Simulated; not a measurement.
# SiTe2 (model cell, started as fluorite): a soft mode frozen in

Wanted: the energy along a soft mode of SiTe2 (model cell, started as fluorite) and the structure at the end.

Calculated with an electronic-structure code; DFT PBEsol, scalar-relativistic, plane waves, PAW.

The structure was built from a prototype and need not be the compound's stable phase.

## 1. Set-up

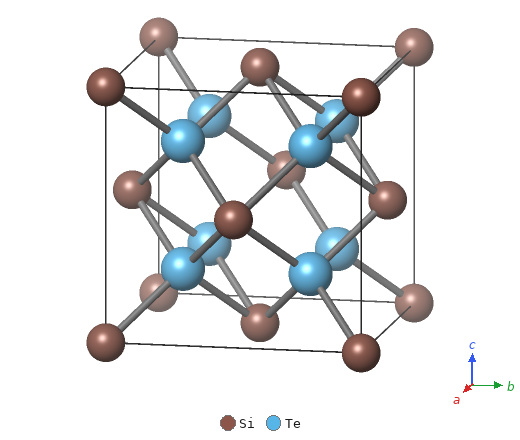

The starting structure, seen slightly off an axis (silicon brown, tellurium blue). This picture shows the conventional cell, with its axes. Some periodic images of atoms are drawn too.

## 2. The dispersion

The cell comes from relaxations at this level that are not shown. Stability and thermal properties need the whole zone. Linear response on a 4×4×4 q mesh gives force constants as far as a supercell of that size would.

File input.yaml:

```yaml
crystal:
  lattice:
    - [0.0, 3.417725295, 3.417725295]
    - [3.417725295, 0.0, 3.417725295]
    - [3.417725295, 3.417725295, 0.0]
  atoms:
    - { symbol: Si, position: [0.0, 0.0, 0.0] }
    - { symbol: Te, position: [0.25, 0.25, 0.25] }
    - { symbol: Te, position: [0.75, 0.75, 0.75] }
kpoints:
  mp_grid: { grid: [12, 12, 12] }
hamiltonian:
  xc: pbesol
scf:
  occupations: { method: methfessel_paxton, width: 0.15 }
output:
  eigenvalues: true
phonons:
  method: dfpt
  qmesh: [4, 4, 4]
  temperatures: { t_max: 1000, t_step: 50 }
  qpath:
    path:
      - [[0.0, 0.0, 0.0], [0.5, 0.0, 0.5], [0.625, 0.25, 0.625]]
      - [[0.375, 0.375, 0.75], [0.0, 0.0, 0.0], [0.5, 0.5, 0.5], [0.5, 0.25, 0.75], [0.5, 0.0, 0.5]]
    npoints: 10
```

The run is started by

```sh
$ dft run input.yaml --threads 4 --pin off --max-ram 7168MiB --backend cpu --events-out ev --progress --plain --runs-dir out
```

Numbers of over 12 decimals in the logs are rounded to 6 here.

The log of the run:

```text
Warning: phonons: the dynamical matrix that this run interpolates holds no multipole term above the dipole-dipole one, and a site of this crystal is no centre of inversion, so its interpolated transverse optical and acoustic branches and sound speeds can stay off near Gamma, and the density of states and the thermodynamics with them. What a run solves at a wave vector of phonons.qpoints, Gamma apart, where the deck admits one, is free of this, and under fd what a larger phonons.supercell samples
Engine: dft, aarch64-unknown-linux-gnu
Pseudopotentials: kind: paw
Pseudopotential: Si, paw, valence charge 4, recommended cutoff 420 eV (normal), Si.paw
Pseudopotential: Te, paw, valence charge 16, recommended cutoff 420 eV (normal), Te.paw
Functional definition: PBEsol
  exchange = pbesol_x
  correlation = pbesol_c
Crystal: 3 atoms, lattice volume = 79.844 Å³
Basis set: ecut = 420 eV, 1471 PW (Γ), exchange–correlation on 72×72×72 points (8 copies of the dense FFT grid, shifted against one another)
Bands: 22, of which v1, the nominal top of the filled ones, is band 18 counted from 1 (17 counted from 0)
Symmetry: 48 space group operations
k-points: 72 of 1728
Non-local potential: Si, projectors of the file, l = 0: 2, l = 1: 2, l = 2: 2
Non-local potential: Te, projectors of the file, l = 0: 2, l = 1: 2, l = 2: 2, l = 3: 2
PAW form: soft (Blöchl's): semilocal exchange-correlation on the pseudo side does not see the compensation charge
PAW frozen core: Si, regenerated for the run's functional, and the local potential with it (the file was generated under x = pbe(κ = 0.804, μ = 0.219515), c = pbe(β = 0.066725))
PAW frozen core: Te, regenerated for the run's functional, and the local potential with it (the file was generated under x = pbe(κ = 0.804, μ = 0.219515), c = pbe(β = 0.066725))
PAW one-centre angular grid: Si, 110 points (default); XC on 64 Gauss nodes
PAW one-centre angular grid: Te, 590 points (default); XC on 64 Gauss nodes
Initial density: superposition of atomic densities (neutral atoms: chi_scale 0, normalization atom), corrected by the library's trained network
Initial wavefunctions: pseudopotential atomic-orbital guess
Functional: x = pbesol(κ = 0.804, μ = 0.123457), c = pbesol(β = 0.046)
SCF iter   1: F=—  HF=-14423.349042 eV  |F-HF|=—  |Δ(HF+E_count)|=         —  Δρ=2.50e-3  dr2=1.00e-2  ethr=1.77e-3  ⟨swp⟩=6.2  Hψ=7471  notcnv=0
preconditioner: auto → LDOS  [metal: Δε(μ)=0.018 eV  Ē_g=7.821 eV  σ=0.150 eV  W_gap=0.10  n_scr=14 (ndim 8)  ℏωp=16.6 eV  f_vac=0.027  D(μ)=2.50/eV (n_scr^D=14)  β→1.0]
SCF iter   2: F=—  HF=-14423.345882 eV  |F-HF|=—  |Δ(HF+E_count)|=   3.16e-3  S|Δr|=    0.00e0  Δρ=4.29e-4  dr2=8.46e-5  ethr=2.78e-5  ⟨swp⟩=2.0  Hψ=2722  notcnv=0
SCF iter   3: F=—  HF=-14423.345945 eV  |F-HF|=—  |Δ(HF+E_count)|=   6.26e-5  S|Δr|=    0.00e0  Δρ=7.86e-5  dr2=8.16e-6  ethr=2.35e-7  ⟨swp⟩=2.9  Hψ=2950  notcnv=0
SCF iter   4: F=—  HF=-14423.345941 eV  |F-HF|=—  |Δ(HF+E_count)|=   3.74e-6  S|Δr|=    0.00e0  Δρ=3.22e-5  dr2=6.66e-7  ethr=2.27e-8  ⟨swp⟩=2.0  Hψ=2879  notcnv=0
SCF iter   5: F=—  HF=-14423.345941 eV  |F-HF|=—  |Δ(HF+E_count)|=   6.44e-7  S|Δr|=    0.00e0  Δρ=6.83e-6  dr2=8.16e-8  ethr=1.85e-9  ⟨swp⟩=2.0  Hψ=2879  notcnv=0
SCF iter   6: F=—  HF=-14423.345941 eV  |F-HF|=—  |Δ(HF+E_count)|=   1.44e-8  S|Δr|=    0.00e0  Δρ=1.78e-6  dr2=4.13e-9  ethr=2.27e-10  ⟨swp⟩=2.1  Hψ=1988  notcnv=0
SCF iter   7: F=—  HF=-14423.345941 eV  |F-HF|=—  |Δ(HF+E_count)|=   1.36e-9  S|Δr|=    0.00e0  Δρ=1.83e-7  dr2=2.82e-11  ethr=1.15e-11  ⟨swp⟩=2.0  Hψ=2889  notcnv=0
SCF iter   8: F=-14423.345941 eV  HF=-14423.345941 eV  |F-HF|=3.64e-12  |Δ(HF+E_count)|=  1.82e-12  S|Δr|=    0.00e0  Δρ=1.54e-8  dr2=1.87e-13  ethr=1.00e-12  ⟨swp⟩=6.9  Hψ=8171  notcnv=0
SCF 1 converged in 8 iterations: F = -14423.345941 eV  dr2 = 1.87e-13
  greatest PAW one-centre occupation: 0.998 electrons in one spin orbital (limit 2), on the Te atom at site 2 (counted from 0), in its partial waves of l = 2
Initial density: read from a saved state, or passed on in memory by an earlier SCF of this step, an earlier step, the calling program or the single point that the run made first
iter 1 solved again at ethr=1.73e-7 eV; its pass at ethr=3.10e-3 eV (dr2=6.22e-5 eV) is discarded
SCF iter   1: F=—  HF=-14423.345939 eV  |F-HF|=—  |Δ(HF+E_count)|=         —  Δρ=5.06e-7  dr2=2.51e-10  ethr=1.73e-7  ⟨swp⟩=3.1  Hψ=11710  notcnv=0
eigensolver tolerance schedule: the retry pair's looser diagonalisation over-reported the residual by 248335.97 of it (diagonalisation noise at an unbounded share of the residual, at the tolerance the schedule requests for it); recorded, not acted on — ethr = c·dr2/N_el stays at c = 1.0e-1
preconditioner: auto → LDOS  [metal: Δε(μ)=0.023 eV  Ē_g=7.810 eV  σ=0.150 eV  W_gap=0.13  n_scr=14 (ndim 8)  ℏωp=16.6 eV  f_vac=0.026  D(μ)=2.50/eV (n_scr^D=14)  β→1.0]
SCF iter   2: F=—  HF=-14423.345941 eV  |F-HF|=—  |Δ(HF+E_count)|=   1.98e-6  S|Δr|=    0.00e0  Δρ=5.03e-7  dr2=2.14e-10  ethr=1.00e-12  ⟨swp⟩=4.0  Hψ=4685  notcnv=0
SCF iter   3: F=—  HF=-14423.345941 eV  |F-HF|=—  |Δ(HF+E_count)|=  3.46e-11  S|Δr|=    0.00e0  Δρ=2.55e-7  dr2=6.29e-11  ethr=1.00e-12  ⟨swp⟩=1.0  Hψ=1584  notcnv=0
SCF iter   4: F=—  HF=-14423.345941 eV  |F-HF|=—  |Δ(HF+E_count)|=  1.64e-11  S|Δr|=    0.00e0  Δρ=1.70e-7  dr2=2.80e-11  ethr=1.00e-12  ⟨swp⟩=1.0  Hψ=1584  notcnv=0
SCF iter   5: F=-14423.345941 eV  HF=-14423.345941 eV  |F-HF|=1.27e-11  |Δ(HF+E_count)|=  3.64e-12  S|Δr|=    0.00e0  Δρ=8.70e-8  dr2=7.57e-12  ethr=1.00e-12  ⟨swp⟩=1.7  Hψ=4242  notcnv=0
SCF 2 converged in 5 iterations: F = -14423.345941 eV  dr2 = 7.57e-12
phonons: the bands overlap, so this run is a metal and interpolates without the dipole-dipole term. If the crystal is really an insulator or semiconductor, its LO-TO splitting is missing
NSCF: frozen V_eff on 72 k-points
NSCF: frozen V_eff on 163 k-points
DFPT response loops at q = (0, 0, 0) (fractional): preconditioner auto → Kerker (q_TF=auto, 2.389 Å⁻¹) (partly filled bands, converged f_vac=0.026); β = 1.00, the filter's whole step (`scf.mixing.beta` (0.50) is not read by the response loops under this deck's `scf.mixing.preconditioner`; to damp them name `kerker` or `kerker_dos`, under which they read `scf.mixing.beta`, and type it under 1.00, their step now; both keys bind the ground state too); Broyden in place of MSR1
NSCF: frozen V_eff on 1872 k-points
DFPT response loops at q = (0, 0, 0.25) (fractional): mixed as the last ones told, above
NSCF: frozen V_eff on 952 k-points
DFPT response loops at q = (0, 0, -0.5) (fractional): mixed as the last ones told, above
NSCF: frozen V_eff on 1020 k-points
DFPT response loops at q = (0, 0.25, 0.25) (fractional): mixed as the last ones told, above
NSCF: frozen V_eff on 3456 k-points
DFPT response loops at q = (0, 0.25, -0.5) (fractional): mixed as the last ones told, above
phonons.qmesh, q = [0.0000, 0.2500, -0.5000]: its response loops start from zero, take more passes and end by a threshold: the memory limit or budget leaves too little room for the subspace of the ground state's own states beside the solves, or none could be made (phonons.method)
NSCF: frozen V_eff on 1872 k-points
DFPT response loops at q = (0, 0.25, -0.25) (fractional): mixed as the last ones told, above
NSCF: frozen V_eff on 560 k-points
DFPT response loops at q = (0, -0.5, -0.5) (fractional): mixed as the last ones told, above
NSCF: frozen V_eff on 1020 k-points
DFPT response loops at q = (0.25, -0.5, -0.25) (fractional): mixed as the last ones told, above
SCF converged after 8 iterations
Stability not checked: this state was not tested for a lower state beside it, because cold or Methfessel-Paxton smearing, or corrected tetrahedra, fill the levels in a way that the test cannot read (fill_not_monotonic; see scf.lower_state_search)
Free energy (F): -14423.345941 eV
Harris-Foulkes:  -14423.345941 eV  (|F-HF|=3.64e-12)
Internal energy: -14423.343183 eV  (E = F + TS)
E sigma→0 (E₀):  -14423.345252 eV
Entropy (-TS):   -0.002759 eV (-0.920 meV/atom)
Fermi energy:    9.450240 eV
--- Per-component energies (eV) ---
  E_band       = -490.167580
  E_kinetic    = 400.125350
  E_local      = -2540.305456  (includes V_loc(G=0)·N_el)
  E_nonlocal   = -589.861561
  E_hartree    = 1628.129879
  E_xc         = -301.748745
  E_vxc        = -255.386494  (∫ρ·V_xc dr)
  E_paw        = -9666.687931  (= ΣΔE_a)
  E_vpaw       = -760.998823  (= ΣTr[D̂ρ^β])
  E_aug_tail   = -0.000377  (compensation charges beyond the density's cutoff)
  E_ewald      = -3353.775532
  E_core_change = 0.781191  (= ΣΔE_core)
  E_smearing   = -0.002759  (= −TS)
  E_closure    = -0.000000  (closes the sum)
  Σ components = -14423.345941   (vs F -14423.345941, Δ=0.00e0)
--- Band table (eV; the first three rows and the last of 72) ---
  k-point 0: bands = [... 14 lower, 5.9681, 5.9681, 7.4647, 7.4647, 7.4647, 10.9338, 10.9338, 10.9338]
  k-point 1: bands = [... 14 lower, 5.9299, 5.9299, 7.4713, 7.4713, 8.0424, 10.8809, 10.8809, 10.8946]
  k-point 2: bands = [... 14 lower, 5.8441, 6.0665, 7.4412, 7.4412, 9.0251, 10.8846, 10.8846, 10.9617]
  k-point 71: bands = [... 14 lower, 6.3902, 6.3902, 8.3483, 10.5448, 10.9395, 11.0295, 13.0142, 13.0142]
--- Phonons (Γ-DFPT): 2 representative perturbations + reference (Σ response iterations 7) ---
  ASR residual: 3.122e-5 → 0.000e0 eV/Å²; symmetrization residual: 2.398e-6 eV/Å²
  ASR residual per site (eV/Å²): 6.62e-6 3.12e-5 3.12e-5
  Γ frequencies (cm⁻¹): 0.00 0.00 0.00 83.42 83.42 83.42 111.10 111.10 111.10
--- Phonons (arbitrary-q DFPT): 8 irreducible q on the 4×4×4 mesh ---
  q = [0.0000, 0.0000, 0.0000] (star 1, of the zone-centre solve; hermiticity 2.50e-6, symmetrization 1.17e-11): -0.00 0.00 0.00 83.42 83.42 83.42 111.10 111.10 111.10
  q = [0.0000, 0.0000, 0.2500] (star 8, 2 solved perturbations on 936 of 1728 k-point pairs; hermiticity 1.19e-6, symmetrization 4.14e-12): -26.97 -26.97 35.71 59.21 81.88 81.88 108.87 108.87 110.28
  q = [0.0000, 0.0000, -0.5000] (star 4, 2 solved perturbations on 476 of 1728 k-point pairs; hermiticity 1.80e-5, symmetrization 5.20e-11): -58.13 -17.95 -17.95 32.97 66.49 66.49 100.17 100.17 115.26
  q = [0.0000, 0.2500, 0.2500] (star 6, 4 solved perturbations in 1608 linear systems a pass and spin channel, the states on 510 of 1728 k-point pairs; hermiticity 8.43e-6, symmetrization 2.67e-12): -6.53 -6.53 36.10 39.71 66.88 66.88 90.27 110.43 110.43
  q = [0.0000, 0.2500, -0.5000] (star 24, 4 solved perturbations in 5328 linear systems a pass and spin channel, the states on 1728 of 1728 k-point pairs; hermiticity 1.84e-5, symmetrization 5.15e-12): -71.25 -32.45 21.72 45.60 51.89 87.13 103.31 106.27 115.82
  q = [0.0000, 0.2500, -0.2500] (star 12, 4 solved perturbations in 2892 linear systems a pass and spin channel, the states on 936 of 1728 k-point pairs; hermiticity 9.95e-6, symmetrization 2.21e-12): -44.57 -27.58 -18.35 -13.80 61.76 77.07 104.69 107.92 112.68
  q = [0.0000, -0.5000, -0.5000] (star 3, 4 solved perturbations in 886 linear systems a pass and spin channel, the states on 280 of 1728 k-point pairs; hermiticity 2.46e-6, symmetrization 1.18e-12): -85.35 -35.09 -35.09 39.12 39.12 95.17 95.25 95.25 99.28
  q = [0.2500, -0.5000, -0.2500] (star 6, 4 solved perturbations in 1544 linear systems a pass and spin channel, the states on 510 of 1728 k-point pairs; hermiticity 1.02e-5, symmetrization 1.65e-11): -73.19 -44.28 -44.28 29.75 35.16 87.69 98.97 98.97 100.82
  sum rule: each row above includes the acoustic sum rule's correction from the zone centre's row sums; it moved no ω² by more than (0.26 cm⁻¹)²
  mesh force constants: q→R imaginary residual 1.53e-17; ASR residual 3.122e-5 → 0.000e0 eV/Å²; symmetrization residual 6.661e-16 eV/Å²
  interpolated dispersion: 62 rows × 9 modes
  density of states and harmonic sums: on the 16×16×16 q-mesh, interpolated from the force constants of a 4×4×4 supercell (no non-analytic term)
  largest difference from the sums on the solved wave vectors: F 6.91e-2 eV, S 8.22e-5 and C_V 1.31e-5 eV/K
  zero-point energy: 0.031720 eV/cell   skipped modes (ω ≤ 0): 346, of them read as no rigid motion or as one in doubt: 343 (2.441e0 modes/cell left out, lowest -85.35 cm⁻¹)   left out of the sums: 2.71e-1 of the cell's modes: C_V's classical limit lies that fraction below 3 k_B per atom; for a crystal, a wire or a layer, F and S can be off by more, and a phonons.interpolated_qmesh denser along its periods is the remedy for the sampling
```

Run time: 19 min. Hardware: 4 threads of Arm Neoverse V2, shared host; peak memory 4.6 GiB.

Numbers from this step:

```
volume per atom                                         : 26.61 Å³
gap on the k-mesh                                       : 0 eV
sum-rule residual before enforcement                    : 3.12e-5 eV/Å²
lowest frequency on the path                            : -85.35 cm⁻¹
point group                                             : m-3m
highest frequency on the path or at a solved wavevector : 115.8 cm⁻¹
highest optical mode at the zone centre (no LO-TO term) : 111.1 cm⁻¹
lowest optical zone-centre mode                         : 83.42 cm⁻¹
lowest mode on the q mesh (acoustic modes at Γ apart)   : -85.35 cm⁻¹
```

Frequencies (cm⁻¹) solved at each irreducible wavevector; negative means imaginary. Frequencies by wavevector, by row:

```
q in reciprocal lattice units  star  mode 1  mode 2  mode 3  mode 4  mode 5  mode 6  mode 7  mode 8  mode 9
                        0 0 0     1       0       0       0    83.4    83.4    83.4   111.1   111.1   111.1
                     0 0 0.25     8     -27     -27    35.7    59.2    81.9    81.9   108.9   108.9   110.3
                     0 0 -0.5     4   -58.1   -17.9   -17.9      33    66.5    66.5   100.2   100.2   115.3
                  0 0.25 0.25     6    -6.5    -6.5    36.1    39.7    66.9    66.9    90.3   110.4   110.4
                  0 0.25 -0.5    24   -71.2   -32.5    21.7    45.6    51.9    87.1   103.3   106.3   115.8
                 0 0.25 -0.25    12   -44.6   -27.6   -18.4   -13.8    61.8    77.1   104.7   107.9   112.7
                  0 -0.5 -0.5     3   -85.3   -35.1   -35.1    39.1    39.1    95.2    95.2    95.2    99.3
              0.25 -0.5 -0.25     6   -73.2   -44.3   -44.3    29.8    35.2    87.7      99      99   100.8
```

Interpolated from a 4×4×4 q mesh. Phonon branches along the path, in cm⁻¹:

```
    point  branch 1  branch 2  branch 3  branch 4  branch 5  branch 6  branch 7  branch 8  branch 9
        Γ         0         0         0        83        83        83       111       111       111
        X       -85       -35       -35        39        39        95        95        95        99
        U       -78       -31       -14        25        35        96        97        98       115
jump to K       -78       -31       -14        25        35        96        97        98       115
        Γ         0         0         0        83        83        83       111       111       111
        L       -58       -18       -18        33        66        66       100       100       115
        W       -73       -44       -44        30        35        88        99        99       101
        X       -85       -35       -35        39        39        95        95        95        99
```

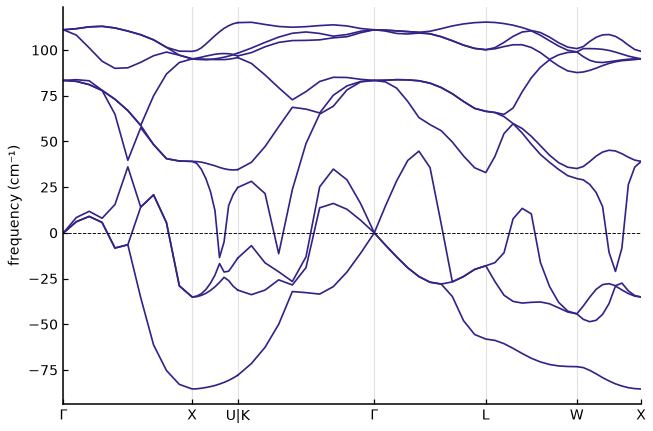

Phonon branches along the path.

Symmetry leaves 8 wavevectors to solve. The lowest mode among them, the acoustic zeros apart, lies at q = (0, -0.5, -0.5) and is imaginary, 85.3i cm⁻¹, so the energy falls along it.

## 3. The mode frozen in, largest atomic shift 0 Å

The mode followed lies at q = (0.25, -0.5, -0.25) with frequency 73.2i cm⁻¹, one of the unstable modes though not the softest. At small amplitude the distorted cell has space group no. 142 by a symmetry search on the positions. The undistorted cell that holds it gives the zero of energy on the same k mesh.

System of this step: SiTe2 (model cell, started as fluorite). The structure is cubic, space group Fm-3m (No. 225). The conventional cell has a = 6.835 Å, b = 6.835 Å, c = 6.835 Å, α = 90.00°, β = 90.00°, γ = 90.00°. Nearest to Si lie 8 Te at 2.96 Å. Te has 4 Si at 2.96 Å nearest. Farther neighbours and most contacts between anions are not listed.

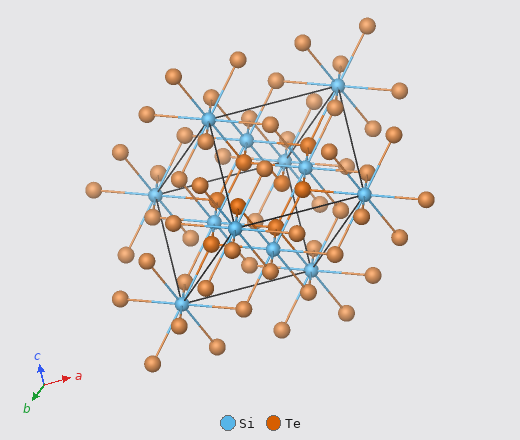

The cell of this step (silicon blue, tellurium orange). Some periodic images of atoms are drawn too.

File input.yaml:

```yaml
crystal:
  lattice:
    - [0.0, 0.0, -6.83545059]
    - [6.83545059, 0.0, 0.0]
    - [3.417725295, -6.83545059, -3.417725295]
  atoms:
    - { symbol: Si, position: [0.5, 0.5, 0.0] }
    - { symbol: Si, position: [0.0, 0.0, 0.0] }
    - { symbol: Si, position: [0.25, 0.75, 0.5] }
    - { symbol: Si, position: [0.75, 0.25, 0.5] }
    - { symbol: Te, position: [0.625, 0.625, 0.25] }
    - { symbol: Te, position: [0.125, 0.125, 0.25] }
    - { symbol: Te, position: [0.375, 0.875, 0.75] }
    - { symbol: Te, position: [0.875, 0.375, 0.75] }
    - { symbol: Te, position: [0.375, 0.375, 0.75] }
    - { symbol: Te, position: [0.875, 0.875, 0.75] }
    - { symbol: Te, position: [0.125, 0.625, 0.25] }
    - { symbol: Te, position: [0.625, 0.125, 0.25] }
kpoints:
  mp_grid: { grid: [6, 6, 6] }
hamiltonian:
  xc: pbesol
scf:
  occupations: { method: methfessel_paxton, width: 0.15 }
output:
  forces: true
  stress: true
  eigenvalues: true
```

The log of the run:

```text
[...]
Crystal: 12 atoms, lattice volume = 319.375 Å³
Basis set: ecut = 420 eV, 6187 PW (Γ), exchange–correlation on 96×96×120 points (8 copies of the dense FFT grid, shifted against one another)
Bands: 87, of which v1, the nominal top of the filled ones, is band 72 counted from 1 (71 counted from 0)
Symmetry: 64 space group operations
[...]
k-points: 30 of 216
[...]
k-point 0: bands = [... 68 lower, 8.3476, 10.2301, 10.2301, 10.5460, 10.5460, 10.9343, 10.9343, 10.9344, ... 11 higher]
  k-point 1: bands = [... 68 lower, 7.9403, 10.0214, 10.0214, 10.4315, 10.4315, 10.4674, 10.8860, 11.1187, ... 11 higher]
  k-point 2: bands = [... 68 lower, 9.2653, 9.5325, 9.5325, 9.6114, 9.9786, 10.2857, 10.2857, 10.7084, ... 11 higher]
  k-point 29: bands = [... 68 lower, 7.8405, 7.8405, 8.9572, 8.9572, 9.7828, 9.7828, 10.2374, 10.2374, ... 11 higher]
[key lines of the parts left out:]
SCF converged after 6 iterations
Free energy (F): -57693.385075 eV
Fermi energy:    9.480453 eV
P = ⅓ Tr σ = -0.0238 GPa (-0.238 kbar)
```

Run time: 9.2 s. Hardware: 4 threads; peak memory 1.3 GiB; 36 s of CPU time.

This step gave:

- pressure: -0.02381 GPa
- energy from the undistorted cell: 0 meV/atom

The run ends at a pressure of -0.02 GPa.

(Part 1 of 2 ends here.)

[Logs are printed without paths, hosts, clocks, repeated set-up lines and the standing remarks that a program may print on its own settings, such as how far it seeks lower states.]

[Hosts, paths, dates, database ids (printed as entryN), source tags and the programs' standing remarks are cut or masked in the printed files.]
